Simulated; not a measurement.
# Where S sits on Mg(0001)

S atoms on one face of a Mg(0001) slab of four planes, one for every four atoms of the outermost plane. The atoms were relaxed with PBE. Deeper planes are drawn paler.

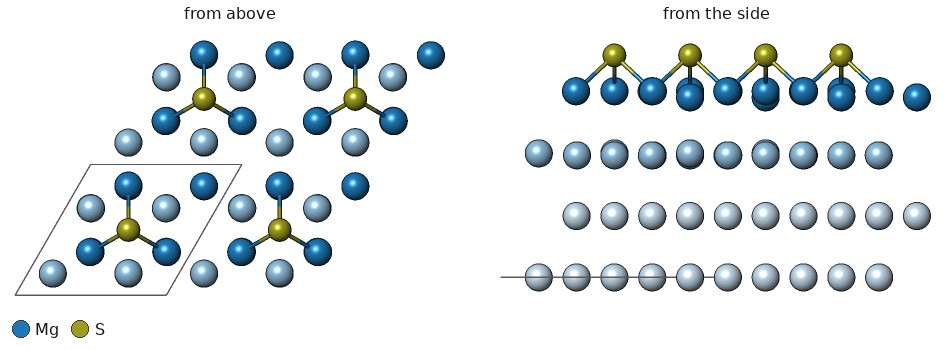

Each S sits in a hollow between three atoms, 1.59 Å above the outermost plane of Mg, with S–Mg distances of 2.42 Å. No atom of the second plane lies below it, which makes it the fcc hollow. Whether another site would be lower in energy isn't told by this run.

Measured cost: 84 s on 4 threads of Arm Neoverse V1, shared host (relaxation of atoms and DOS, PBE, Mg16S, 17 atoms, k-mesh 6×6×1, cutoff 420 eV).
